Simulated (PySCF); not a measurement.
**SiN2H4: core-level calculation**

System: SiN2H4.
Method: delta-SCF UKS SCAN, pcX-2 on the ionised atom, pcseg-1 elsewhere, spin-free X2C (PySCF 2.14.0).

Figures and captions count atoms from 1; the log counts them from 0 in places.

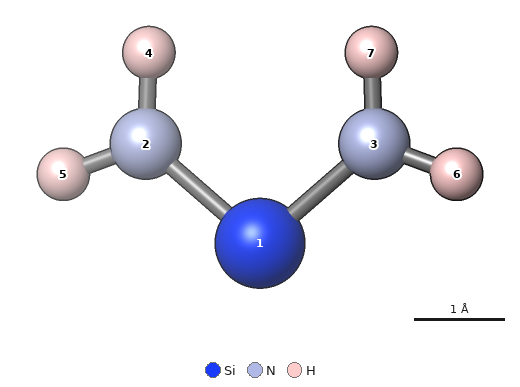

The structure as given in the input (ball-and-stick view, seen at a tilt; atoms are numbered from 1 in the order of the input).

Input
```
{"job": {"kind": "xps", "holes": 5}, "charge": 0, "multiplicity": 1}
Si    -0.018625    -0.569488    -1.010961
N      1.335755    -0.129198    -0.032050
N     -1.303088     0.083841    -0.057674
H      1.331586     0.371774     0.851990
H      2.276028    -0.376014    -0.317991
H     -2.264533    -0.005986    -0.364547
H     -1.237713     0.583298     0.824722
```

The first line tells a small driver script what to run in PySCF; the rest is the geometry in Å.

Command:
```bash
OMP_NUM_THREADS=1 python <driver script> task.json out
```

The program's output
```
ground state, core basis on atom 0 (Si), 108 functions
  cycle   1  E = -401.98425987  |g| = 6.35e-01
  cycle   2  E = -401.79346222  |g| = 1.07e+00
  cycle   3  E = -402.06826390  |g| = 8.82e-02
  cycle   4  E = -402.07059405  |g| = 2.57e-02
  cycle   5  E = -402.07074596  |g| = 5.00e-03
  cycle   6  E = -402.07074684  |g| = 4.01e-03
  cycle   7  E = -402.07074912  |g| = 1.54e-03
  cycle   8  E = -402.07074949  |g| = 1.16e-04
  E(ground) = -402.06714824 Eh
hole in Si 2p of atom 0
  cycle   1  E = -397.82028907  |g| = 1.22e+00
  cycle   2  E = -397.60732717  |g| = 1.16e+00
  cycle   3  E = -397.97453303  |g| = 5.36e-01
  cycle   4  E = -398.12674992  |g| = 1.07e-01
  cycle   5  E = -398.13072992  |g| = 3.62e-02
  cycle   6  E = -398.13157236  |g| = 5.32e-03
  cycle   7  E = -398.13159596  |g| = 1.98e-03
  cycle   8  E = -398.13160138  |g| = 1.30e-03
  cycle   9  E = -398.13160311  |g| = 1.87e-03
  cycle  10  E = -398.13160642  |g| = 5.34e-04
  cycle  11  E = -398.13160788  |g| = 1.14e-04
  E(ion) = -398.13986721 Eh   <S^2> = 0.7591   hole on atom = 1.003   binding energy = 106.867 eV
  2p3/2 = 106.571 eV   2p1/2 = 107.205 eV
ground state, core basis on atom 1 (N), 97 functions
  cycle   1  E = -401.98326519  |g| = 7.77e-02
  cycle   2  E = -401.98284245  |g| = 5.22e-02
  cycle   3  E = -401.98300782  |g| = 4.68e-02
  cycle   4  E = -401.98349974  |g| = 5.69e-03
  cycle   5  E = -401.98350761  |g| = 1.50e-03
  cycle   6  E = -401.98350830  |g| = 2.01e-04
  E(ground) = -402.01932960 Eh
hole in N 1s of atom 1
  cycle   1  E = -386.41267000  |g| = 1.86e+00
  cycle   2  E = -385.81286631  |g| = 2.03e+00
  cycle   3  E = -387.04820307  |g| = 4.18e-01
  cycle   4  E = -387.03024161  |g| = 3.99e-01
  cycle   5  E = -387.11526991  |g| = 5.79e-02
  cycle   6  E = -387.11714896  |g| = 1.01e-02
  cycle   7  E = -387.11721300  |g| = 2.59e-03
  cycle   8  E = -387.11721876  |g| = 9.07e-04
  cycle   9  E = -387.11721853  |g| = 3.65e-04
  E(ion) = -387.15251625 Eh   <S^2> = 0.7656   hole on atom = 1.000   binding energy = 404.547 eV
```

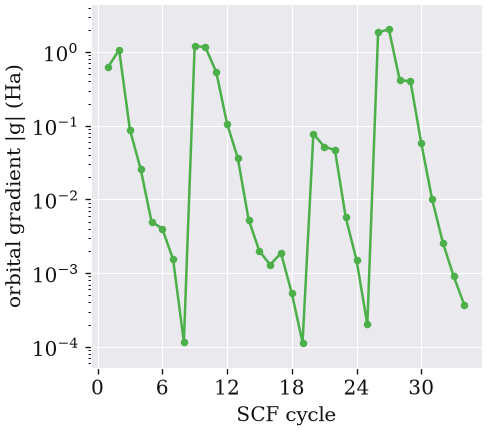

Convergence of the self-consistent field: orbital gradient |g| against the SCF cycle. All cycles printed in the log are drawn one after another.

Summary

```csv
quantity,value
outcome,converged
hardware,"1 CPU thread, shared host"
wall time,6.5 s
peak memory,0.44 GiB
```

Hardware used: one thread of Arm Neoverse V2. The machine was shared with other jobs.
